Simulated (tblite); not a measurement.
Frequency calculation of C$_{3}$H$_{12}$O$_{2}$Si$_{3}$

- system: C$_{3}$H$_{12}$O$_{2}$Si$_{3}$, SMILES CO[SiH2]C([SiH3])([SiH3])C=O
- method: GFN2-xTB harmonic vibrations, gas phase (tblite 0.8.0)

It belongs to a series of runs on one base structure; here: H on Si replaced by OCH3.

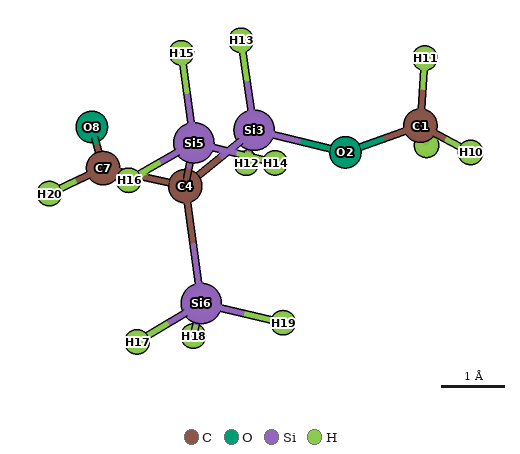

**Figure 1.** The structure (ball-and-stick view, seen at a tilt; atoms are numbered from 1 in the order of the input).

## Input file
```
{"job": {"kind": "ir", "xc": "GFN2-xTB", "basis": "xTB"}, "charge": 0, "multiplicity": 1}
C      3.105274    -0.045349     0.241241
O      1.713481    -0.030601     0.228114
Si     0.789134    -0.055161    -1.114055
C     -0.947490     0.010475    -0.331883
Si    -1.284919     1.624246     0.632117
Si    -1.339051    -1.509039     0.757106
C     -1.801034    -0.019761    -1.504207
O     -1.358400    -0.077927    -2.631799
H      3.488370    -0.924806    -0.280835
H      3.438151    -0.066858     1.279141
H      3.505018     0.844982    -0.249358
H      1.030564    -1.288134    -1.865704
H      1.074037     1.113269    -1.949409
H     -0.471924     1.655323     1.844954
H     -0.981124     2.781695    -0.213897
H     -2.707675     1.671841     0.992383
H     -2.756727    -1.471601     1.136557
H     -1.094821    -2.738934    -0.000973
H     -0.509500    -1.475581     1.958387
H     -2.896512     0.012600    -1.340615
```

The first line tells a small driver script what to run in tblite; the rest is the geometry in Å.

Run as:
```bash
OMP_NUM_THREADS=1 python <driver script> task.json out
```

## What the program printed
```
mode    cm-1     km/mol
  1      43.8      0.15
  2      84.3      1.44
  3      86.5      7.70
  4      86.9      0.02
  5     124.2      0.21
  6     128.6      0.04
  7     132.3      3.81
  8     140.8      6.82
  9     161.2      8.09
 10     162.8      0.99
 11     205.7      0.58
 12     295.6      0.09
 13     299.9      7.22
 14     420.0      2.16
 15     495.4     27.90
 16     512.3     34.78
 17     516.4     65.83
 18     523.8      2.50
 19     536.9     54.38
 20     597.7     19.65
 21     655.3     39.51
 22     760.3    162.82
 23     765.5     43.85
 24     766.4      3.55
 25     769.2    542.30
 26     780.2    399.50
 27     783.5    361.86
 28     796.1    255.77
 29     806.4     51.87
 30     808.7    465.41
 31     811.6      6.31
 32     946.4    210.82
 33     959.7     73.97
 34    1134.3    162.27
 35    1136.6      2.96
 36    1154.3    126.48
 37    1162.9    126.93
 38    1378.9     28.90
 39    1417.8      0.05
 40    1482.6      4.68
 41    1494.2      1.57
 42    1699.3    440.80
 43    2215.2      4.33
 44    2233.3    641.36
 45    2236.9     86.44
 46    2253.7    209.10
 47    2256.4    609.77
 48    2280.7    139.77
 49    2287.7     11.53
 50    2299.7    524.26
 51    2744.4    181.71
 52    2949.2     38.37
 53    2964.3     48.75
 54    2992.0     24.35
```

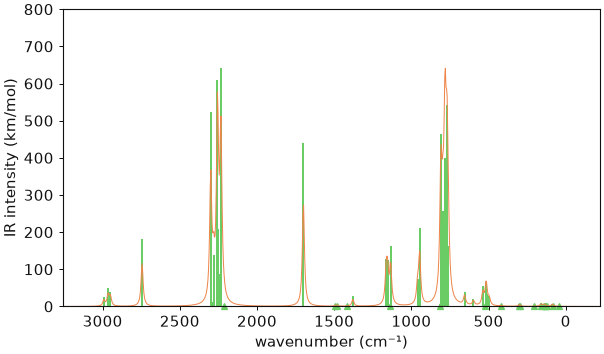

**Figure 2.** Harmonic infrared spectrum, unscaled: sticks (degenerate modes added up, dark ones marked on the axis) with a Lorentzian envelope of 16 cm⁻¹ full width, scaled to the tallest stick. 54 modes from 44 to 2992 cm⁻¹, none imaginary. The strongest line is at 2233 cm⁻¹ (641 km/mol).

## Results in brief

```csv
quantity,value
outcome,converged
total energy,−704.5145 eV
zero-point energy,82.5420 kcal/mol
hardware,"1 CPU thread, shared host"
wall time,1.8 s
peak memory,0.18 GiB
```

Hardware used: one thread of Arm Neoverse N1. The machine was shared with other jobs.
